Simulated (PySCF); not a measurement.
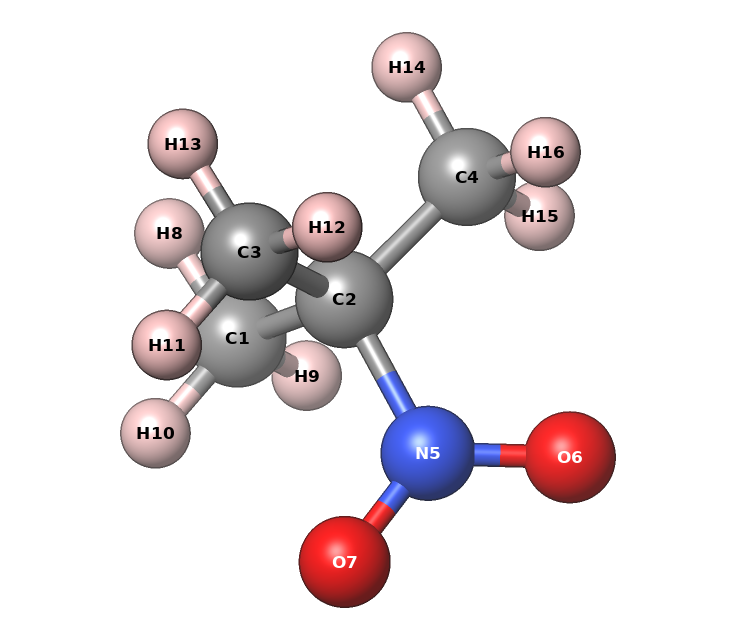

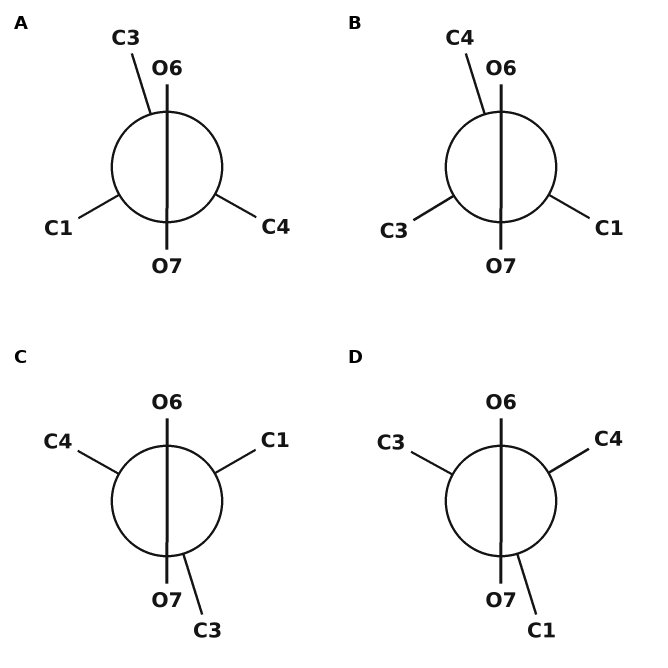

Distant atoms are faded towards the background colour. Bonds that would overlap in a projection are set slightly apart. The geometry was computed by an optimisation with PBE0-D3(BJ)/def2-SVP. No frequency run is at hand to confirm it as a minimum.

**Which Newman projection shows the view along N5–C2, with N5 in front?**

B. The torsion angle O6–N5–C2–C1 is 120°, anticlinal.

The PBE0-D3(BJ)/def2-SVP geometry optimisation behind this (16 atoms in its input) took 39 s of wall time on one thread of Intel Xeon 6975P-C, with a peak memory of 0.59 GiB. The host was shared with other jobs, which can slow a run.
